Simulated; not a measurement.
# Run report: Ga2Mo, single-point calculation

The run: single-point calculation of Ga2Mo (P6/mmm, 3 atoms in the cell). Method and program: DFT, PBE, plane waves, PAW, no spin polarisation.

The structure was made by swapping elements on the sites of another compound; it need not be a known phase.

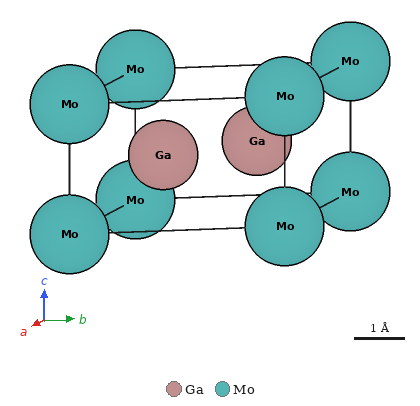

Fig. 1: The structure as given in the input (spheres-only view of the cell of the calculation, seen slightly off an axis).

**Input file**
```yaml
crystal:
  lattice:
    - [4.4601996974, 0.0, 0.0]
    - [-2.2300998487, 3.8626462439, 0.0]
    - [0.0, 0.0, 2.6710424169]
  atoms:
    - { symbol: Ga, position: [0.3333333333, 0.6666666667, 0.5] }
    - { symbol: Ga, position: [0.6666666667, 0.3333333333, 0.5] }
    - { symbol: Mo, position: [0.0, 0.0, 0.0] }
basis:
  ecutwfc: 420
  xc_grid: 2
kpoints:
  mp_grid: { grid: [12, 12, 18] }
hamiltonian:
  xc: pbe
scf:
  occupations: { method: tetrahedron_uncorrected }
output:
  forces: true
  eigenvalues: true
  stress: true
```

Launched with:
```bash
dft run input.yaml --threads 1 --pin off --max-ram 2560MiB --backend cpu --events-out ev --progress --plain --runs-dir out
```

**The program's output**
```
Engine: dft, aarch64-unknown-linux-gnu
Pseudopotentials: kind: paw
Pseudopotential: Ga, paw, valence charge 13, recommended cutoff 420 eV (normal), Ga.paw
Pseudopotential: Mo, paw, valence charge 14, recommended cutoff 420 eV (normal), Mo.paw
Functional definition: PBE
  parameter kappa = 0.804
  parameter beta = 0.06672455060314922
  exchange = pbe_x(kappa = kappa, mu = beta*pi^2/3)
  correlation = pbe_c(beta = beta)
Crystal: 3 atoms, lattice volume = 46.017 Å³
Basis set: ecut = 420 eV, 927 PW (Γ), exchange–correlation on 60×60×36 points (8 copies of the dense FFT grid, shifted against one another)
Bands: 24, of which v1, the nominal top of the filled ones, is band 20 counted from 1 (19 counted from 0)
Symmetry: 24 space group operations
Space group: P6/mmm (ITA 191), of the structure as read, at distance tolerance 3.6e-5 Å
k-points: 190 of 2592
Non-local potential: Ga, projectors of the file, l = 0: 2, l = 1: 2, l = 2: 3, l = 3: 1
Non-local potential: Mo, projectors of the file, l = 0: 3, l = 1: 2, l = 2: 2, l = 3: 1
PAW form: soft (Blöchl's): semilocal exchange-correlation on the pseudo side does not see the compensation charge
PAW one-centre angular grid: Ga, 590 points (default); XC on 64 Gauss nodes
PAW one-centre angular grid: Mo, 590 points (default); XC on 64 Gauss nodes
Initial density: superposition of atomic densities (neutral atoms: chi_scale 0, normalization atom), corrected by the library's trained network
Initial wavefunctions: pseudopotential atomic-orbital guess
Functional: x = pbe(κ = 0.804, μ = 0.2195149727645171), c = pbe(β = 0.06672455060314922)
SCF iter   1: F=—  HF=-12521.807767 eV  |F-HF|=—  |Δ(HF+E_count)|=         —  Δρ=9.85e-3  dr2=5.13e-2  ethr=1.77e-3  ⟨swp⟩=5.2  Hψ=18255  notcnv=0
preconditioner: auto → none  [metal: no gap  n_scr=8 (ndim 8)  ℏωp=31.0 eV  f_vac=0.000  sad-step TF]
SCF iter   2: F=—  HF=-12521.797747 eV  |F-HF|=—  |Δ(HF+E_count)|=   1.00e-2  Δρ=3.07e-3  dr2=2.87e-3  ethr=1.28e-4  ⟨swp⟩=2.0  Hψ=6839  notcnv=0  defer=6
SCF iter   3: F=—  HF=-12521.797322 eV  |F-HF|=—  |Δ(HF+E_count)|=   4.25e-4  Δρ=1.12e-3  dr2=1.40e-3  ethr=7.18e-6  ⟨swp⟩=2.2  Hψ=9022  notcnv=0  defer=6
SCF iter   4: F=—  HF=-12521.797106 eV  |F-HF|=—  |Δ(HF+E_count)|=   2.16e-4  Δρ=4.21e-4  dr2=9.01e-5  ethr=3.51e-6  ⟨swp⟩=2.4  Hψ=7062  notcnv=0  defer=6
SCF iter   5: F=—  HF=-12521.797125 eV  |F-HF|=—  |Δ(HF+E_count)|=   1.96e-5  Δρ=9.66e-5  dr2=1.74e-6  ethr=2.25e-7  ⟨swp⟩=2.1  Hψ=8117  notcnv=0  defer=6
SCF iter   6: F=—  HF=-12521.797128 eV  |F-HF|=—  |Δ(HF+E_count)|=   2.44e-6  Δρ=2.57e-5  dr2=3.40e-7  ethr=4.35e-9  ⟨swp⟩=2.0  Hψ=9113  notcnv=0  defer=6
SCF iter   7: F=-12521.797128 eV  HF=-12521.797128 eV  |F-HF|=3.13e-9  |Δ(HF+E_count)|=   1.68e-8  Δρ=6.37e-6  dr2=7.09e-9  ethr=2.50e-10  ⟨swp⟩=4.1  Hψ=16640  notcnv=0
SCF 1 converged in 7 iterations: F = -12521.797128 eV  dr2 = 7.09e-9
  greatest PAW one-centre occupation: 0.998 electrons in one spin orbital (limit 2), on the Mo atom at site 2 (counted from 0), in its partial waves of l = 0
SCF converged after 7 iterations
Free energy (F): -12521.797128 eV
Harris-Foulkes:  -12521.797128 eV  (|F-HF|=3.13e-9)
Internal energy: -12521.797121 eV  (E = F + TS)
E sigma→0 (E₀):  -12521.797128 eV
Entropy (-TS):   -0.000007 eV (-0.002 meV/atom)
Fermi energy:    15.757292 eV
--- Per-component energies (eV) ---
  E_band       = -53.667558
  E_kinetic    = 674.718717
  E_local      = -4045.595426  (includes V_loc(G=0)·N_el)
  E_nonlocal   = 992.900264
  E_hartree    = 1818.492116
  E_xc         = -322.502328
  E_vxc        = -346.291484  (∫ρ·V_xc dr)
  E_paw        = -7179.092249  (= ΣΔE_a)
  E_vpaw       = -966.379476  (= ΣTr[D̂ρ^β])
  E_aug_tail   = -0.000224  (compensation charges beyond the density's cutoff)
  E_ewald      = -4460.717992
  E_smearing   = -0.000007  (= −TS)
  E_closure    = 0.000000  (closes the sum)
  Σ components = -12521.797128   (vs F -12521.797128, Δ=0.00e0)
--- Forces (eV/Å), atoms counted from 1 ---
  atom   1  Ga    -0.00000000     0.00000000    -0.00000000
  atom   2  Ga     0.00000000    -0.00000000     0.00000000
  atom   3  Mo     0.00000000     0.00000000     0.00000000
  max |Σ_I F_I| component: 0.00e0 eV/Å
--- Stress (GPa, compression-positive) ---
       -0.070148       0.000000       0.000000
        0.000000      -0.070148      -0.000000
        0.000000      -0.000000       0.357637
  P = ⅓ Tr σ = 0.0724 GPa (0.724 kbar)
--- Band table (eV; the first three rows and the last of 190) ---
  k-point 0: bands = ["-45.2760", "-19.3369", "-19.3369", "-18.8608", "0.2088", "0.4259", "0.5122", "0.5122", "0.6431", "0.6431", "0.6507", "0.6507", "0.7908", "0.7908", "3.9851", "11.3762", "11.3762", "12.3204", "12.9620", "16.8547", "16.8547", "17.5317", "17.5317", "19.8746"]
  k-point 1: bands = ["-45.2717", "-19.3327", "-19.3327", "-18.8973", "0.2213", "0.4419", "0.5127", "0.5127", "0.6420", "0.6420", "0.6432", "0.6432", "0.7856", "0.7856", "4.0543", "11.4407", "11.4407", "12.4512", "13.0176", "16.3728", "16.3728", "18.0099", "18.0099", "19.8554"]
  k-point 2: bands = ["-45.2593", "-19.3205", "-19.3205", "-19.0015", "0.2570", "0.4883", "0.5138", "0.5138", "0.6177", "0.6177", "0.6434", "0.6434", "0.7707", "0.7707", "4.2619", "11.6325", "11.6325", "12.8251", "13.1854", "15.6693", "15.6693", "18.7148", "18.7148", "19.7908"]
  k-point 189: bands = ["-45.1310", "-19.9967", "-19.2006", "-19.2006", "0.3173", "0.3564", "0.4896", "0.4896", "0.5205", "0.5205", "0.6516", "0.8777", "0.8777", "0.9050", "9.7742", "9.7742", "12.4687", "12.4687", "14.2170", "15.8682", "16.4973", "16.4973", "16.8805", "16.8805"]
```

**Summary**

- outcome: converged
- space group (tolerance 0.01 Å): P6/mmm (191)
- electrons treated: 40
- free energy: −12521.7971 eV
- Fermi energy: 15.757 eV
- gap on the k-point mesh: none (metallic)
- pressure: 0.07 GPa
- largest force (length of the vector): under 0.001 eV/Å
- hardware: 1 thread of Arm Neoverse V1, 112 GiB of memory available, shared host
- wall time: 12 s
- peak memory: 0.43 GiB

**Remarks**

Settings chosen away from the usual ones: scf.occupations.width removed; scf.occupations.method set to tetrahedron_uncorrected (from gaussian); basis.xc_grid set to 2.
